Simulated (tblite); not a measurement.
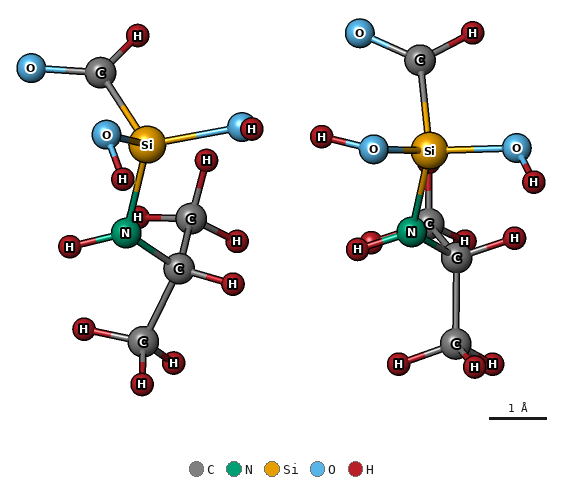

Two geometries of C$_{4}$H$_{11}$NO$_{3}$Si, drawn at one scale. One is the start of a relaxation, the other its converged end. Style: ball-and-stick. Shown from a free direction.

Level of theory: tblite 0.8.0, GFN2-xTB geometry optimisation, gas phase. 

### Which geometry has the lower energy?

The right one is the relaxed one. Over 209 geometry steps the energy falls by 1.034 eV. The atom that moves furthest after the best rigid fit is an H atom (1.77 Å). By element the largest moves are H 1.77 Å, O 1.04 Å, C 0.86 Å, Si 0.27 Å, N 0.08 Å. Near-neighbour distances that change, for instance: O–Si 1.726 → 1.626 Å, C–Si 1.857 → 1.921 Å, H–O 1.004 → 0.953 Å, C–H 1.128 → 1.087 Å. Among the angles between lasting bonds that change: Si–O–H 106.6° → 119.8°, O–Si–C 112.5° → 102.9°, N–C–H 114.9° → 106.5°. Among other motions, groups turn about O–Si by about 125°, O–Si by about 35°, C–N by about 35°.

Cost: the GFN2-xTB geometry optimisation behind this (20 atoms in its input) took 2.9 s of wall time on one thread of Arm Neoverse N1, with a peak memory of 0.18 GiB. The host was shared with other jobs.
